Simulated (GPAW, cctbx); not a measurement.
# BaS: does the functional change the density? PBE, LDA, RPBE and r²SCAN

BaS (space group Fm3̄m, No. 225), with a = 6.444 Å. The same cell was run with PBE, LDA, RPBE and r²SCAN in GPAW, and the bars show how far three structure factors of the conventional cell lie from those by PBE. The cell and the atoms were relaxed with PBE first. Core electrons are frozen as in free atoms, for r²SCAN as in those by PBE.

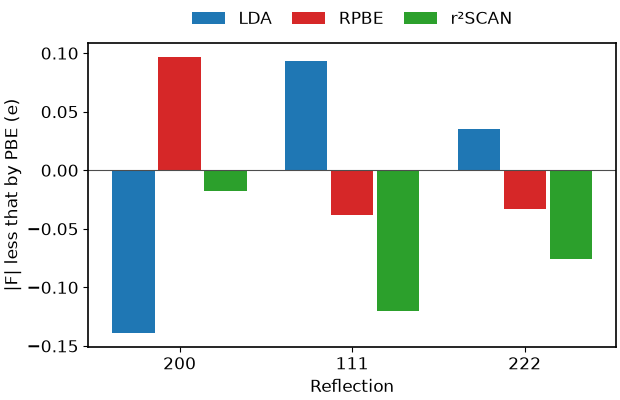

| functional | F(200) (e) | F(111) (e) | F(222) (e) |
| --- | --- | --- | --- |
| PBE | 241.230 | 142.303 | 199.197 |
| LDA | 241.091 | 142.396 | 199.232 |
| RPBE | 241.327 | 142.265 | 199.164 |
| r²SCAN | 241.212 | 142.183 | 199.121 |

The largest difference is −0.139 e, by LDA on 200. For comparison, bonding itself changes |F| of 200 by 1.439 e with PBE, so the choice of functional is a small correction to it.

Unless a measurement is named, the values are calculated.

Wall times of the underlying runs (BaS), on shared hosts:

| program | run | level | atoms | k-mesh | cutoff | hardware | runs | wall time |
| --- | --- | --- | --- | --- | --- | --- | --- | --- |
| GPAW | SCF and density | PBE | 2 | 5×5×5 | 450 eV | 4 MPI ranks of Arm Neoverse V1 | 1 | 5.1 s |
| GPAW | SCF and density | LDA | 2 | 5×5×5 | 450 eV | 4 MPI ranks of Arm Neoverse V1 | 1 | 4.8 s |
| GPAW | SCF and density | RPBE | 2 | 5×5×5 | 450 eV | 4 MPI ranks of Arm Neoverse V1 | 1 | 5.3 s |
| cctbx | structure factors | – | – | – | – | 1 thread of Arm Neoverse V1 | 2 | 0.31 to 0.32 s each |
| GPAW | SCF and density | r2SCAN | 2 | 5×5×5 | 450 eV | 4 MPI ranks of Arm Neoverse V1 | 1 | 19 s |

Each time is that of one step. Some steps read the files of earlier runs, which need not all be listed here.
